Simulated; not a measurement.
## Electronic structure of ClH$_{3}$Si···H$_{2}$O in real space

```yaml
atoms:
  - { symbol: Si, position_ang: [-0.4509, -0.1302, -0.9258] }
  - { symbol: O, position_ang: [0.5553, -0.3650, 1.5888] }
  - { symbol: H, position_ang: [0.0292, -1.5340, -0.7447] }
  - { symbol: H, position_ang: [-0.9536, 0.0319, -2.3377] }
  - { symbol: H, position_ang: [-1.5610, 0.2837, -0.0069] }
  - { symbol: H, position_ang: [1.2358, 0.2120, 1.1746] }
  - { symbol: Cl, position_ang: [1.1379, 1.2334, -0.8404] }
  - { symbol: H, position_ang: [0.0074, 0.2683, 2.0923] }
```

These are results of RKS LDA/def2-SVP, not measurements.

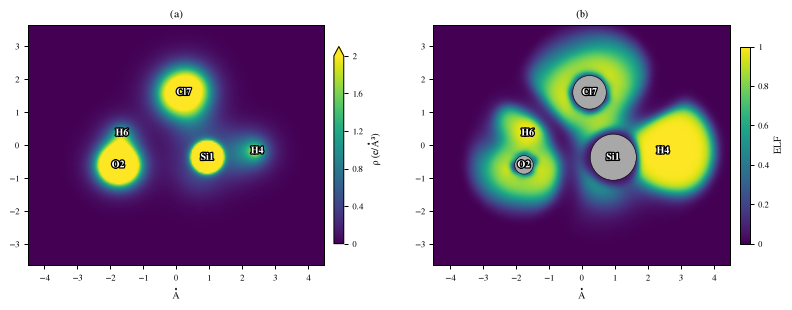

Figure 1. (a) electron density; (b) ELF on the plane of atoms H4, Si1 and Cl7. Grey discs cover the atomic cores in the ELF map.

Question: Interpret the plot.

Answer:
- The plane passes through Si, O, H and Cl nuclei.
- Si1···O2 (2.72 Å): the density falls to about 0.14 e/Å³ on the way; the ELF is about 0.15 at the midpoint.
- Si–Cl (2.10 Å): ρ is about 0.79 e/Å³ halfway; the ELF peaks at about 0.85 between the atoms (a polar covalent bond).
- O–H (0.98 Å): the density is about 3.6 e/Å³ at the midpoint; the ELF climbs to about 1 towards the hydrogen, as it does in any bond to H; an ordinary covalent bond to hydrogen.
- Si–H (1.51 Å): ρ is about 0.76 e/Å³ halfway; the ELF climbs to about 1 towards the hydrogen.
- The ELF also peaks beside O2 and Cl7, away from the bonds: lone-pair regions.

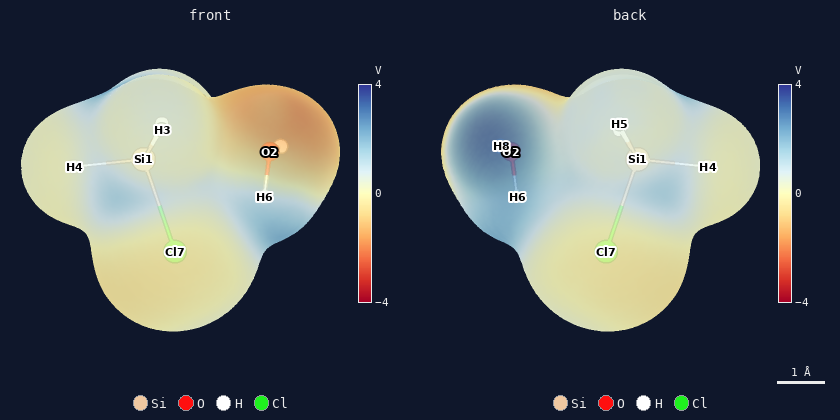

Figure 2. The electrostatic potential painted on the density surface at 0.004 e/bohr³, seen from the front and from behind; the colour scale runs from red (negative) to blue (positive).

Question: Which sites attract a positive test charge, and which a negative one?

Answer: A positive charge is drawn to the negative regions and a negative charge to the positive ones. The most negative region (about −1.7 V) lies over O2, the most positive (about +3.1 V) over H8. O2 is a likely acceptor of a hydrogen bond.

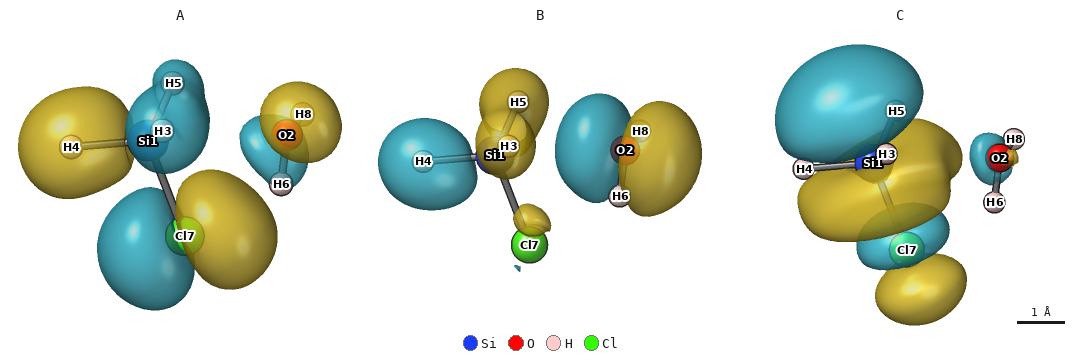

Figure 3. Three frontier orbitals at ±0.08 Å⁻³ᐟ² (yellow and cyan are the two phases), in no order.

Question: Order the three orbitals by energy and name them.

Answer: A is the HOMO−1 (−7.37 eV). It lies mainly on Cl7 (about 55 %), Si1 (about 15 %), H4 (about 15 %) and O2 (about 10 %). B is the HOMO (−7.01 eV). By Hirshfeld shares it lies mainly on O2 (about 70 %), Si1 (about 10 %) and H4 (about 5 %); largely a lone pair of O2. C is the LUMO (−0.83 eV). By Hirshfeld shares it lies mainly on Si1 (about 55 %) and Cl7 (about 25 %).

Question: What is the HOMO–LUMO gap?

Answer: 6.18 eV between the orbital energies.

Timing: the LDA/def2-SVP relaxation behind this (8 atoms in its input) took 14 s (wall time) on 2 threads of Arm Neoverse V2, with a peak memory of 0.14 GiB. Command: `dft run input.yaml --threads 2 --pin off --max-ram 3072MiB --backend cpu --events-out ev --progress --plain --runs-dir out`. The host was shared with other jobs. The program was a development build.
